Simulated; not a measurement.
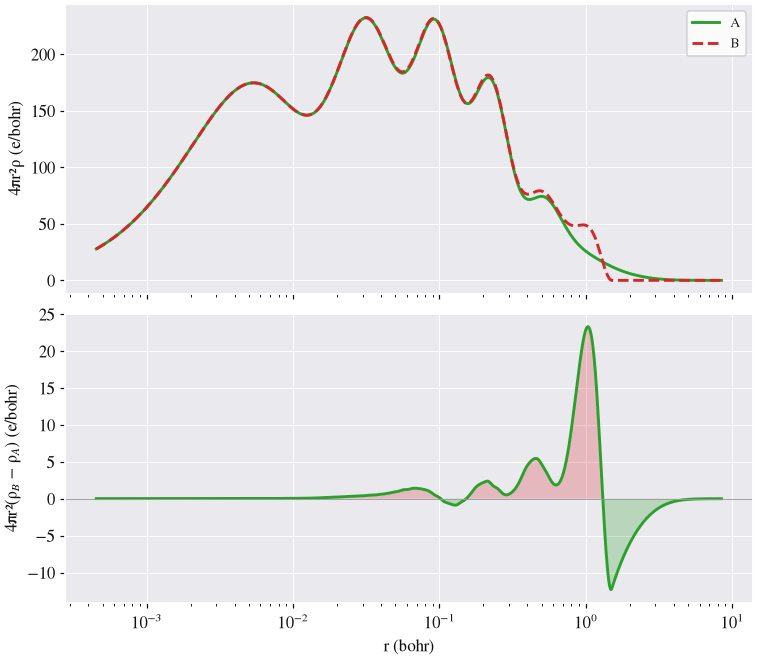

The neutral roentgenium atom in [Rn] 5f14 6d10 7s1 (high spin) was computed in two surroundings: the free atom or ion; the hard spherical wall at 1.5 bohr. Theory: scalar-relativistic Kohn-Sham, PBE, spin-polarised, spherical densities, finite nucleus (computed with the in-house radial solver).

The plot shows both radial densities and the radial density of run B less that of run A; on the logarithmic r axis, areas aren't charges.

Question: Assign A and B and describe the change of the density.

Answer: A is the free atom or ion; B is the hard spherical wall at 1.5 bohr. B holds 10 electrons more than A where the difference is positive (most at r = 1.0 bohr) and 10 electrons fewer where it is negative (most at r = 1.5 bohr), with no net change. The tighter surroundings push the outer density inwards. The energy of B less that of A is 2227 eV.

Of two timed runs behind this, the shorter needed 0.31 s of wall time and the longer 0.38 s, on one thread (processor not recorded).
